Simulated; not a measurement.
## Single-point calculation, with input and output: CCl2 (charge +1)

The run: single-point calculation of CCl2, charge +1, multiplicity 2. Method and program: HF/STO-3G, UHF.

The geometry was optimised with HF/STO-3G.

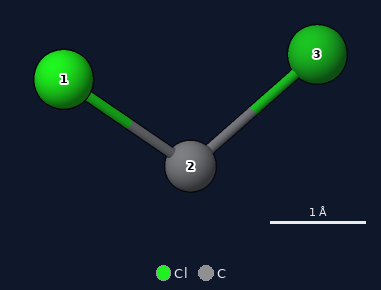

The structure as given in the input (ball-and-stick view, seen at a tilt; atoms are numbered from 1 in the order of the input). Bond lengths as drawn: C–Cl 1.80 Å.

Input:
```yaml
crystal:
  periodic: [false, false, false]
  atoms:
    - {symbol: Cl, position_ang: [1.289744, -0.326655, 0.673728]}
    - {symbol: C, position_ang: [-0.252426, -0.637688, -0.206864]}
    - {symbol: Cl, position_ang: [-1.037318, 0.964442, -0.466864]}
basis:
  gaussian:
    orbitals: STO-3G
total_charge: 1
magnetization:
  spin_polarized: true
  initial_magnetization: 1
hamiltonian:
  xc: hf
```

Run on 1 thread of Intel Xeon (Granite Rapids), 128 GiB of memory available, shared host.

Launched with:
```bash
dft run in.yaml --threads 1 --pin off --max-ram 2610MiB --events-out events.jsonl --progress --plain --runs-dir runs
```

What the program printed:
```
Functional definition: HF
  name "HF"
  exchange = exact_x
  correlation = 0
260 factors; integrals over basis functions are off by at most 1.5e-5 eV
mean field evaluation 1: about -25737.9425 eV, gradient 2.6e1 eV
mean field evaluation 2: about -25737.9980 eV, gradient 2.6e1 eV
mean field evaluation 4: about -25744.5747 eV, gradient 2.8e0 eV
mean field evaluation 8: about -25744.8380 eV, gradient 1.4e-1 eV
mean field evaluation 16: about -25741.4802 eV, gradient 8.0e-1 eV
mean field evaluation 32: about -25742.8589 eV, gradient 8.0e-1 eV
mean field evaluation 64: about -25742.4928 eV, gradient 5.6e-1 eV
mean field evaluation 96: about -25740.9776 eV, gradient 5.3e0 eV
mean field evaluation 128: about -25739.4746 eV, gradient 3.0e0 eV
mean field -25744.83374979 eV, -946.1051898297 hartree, gradient 6.3e-5 eV, S^2 0.775204; 1 other end points of the search recorded, 0 dependent functions left out
reference -25744.83374979 eV, -946.1051898297 hartree; 20, 19 occupied and 3, 4 virtual orbitals, 260 factors
Total energy: -25744.83374979 eV, -946.1051898297 hartree
```

Results in brief:

```json
{"quantity": "outcome", "value": "converged"}
{"quantity": "total energy", "value": "−946.105190 hartree"}
{"quantity": "basis functions", "value": "23"}
{"quantity": "⟨S²⟩", "value": "0.775"}
{"quantity": "SCF solution under orbital rotations", "value": "stable"}
{"quantity": "peak memory", "value": "0.078 GiB"}
```

Run time: the run behind this (3 atoms in its input) took 0.22 s on one thread of Intel Xeon 6975P-C (Granite Rapids). The machine was shared with other jobs. The program was a development build.
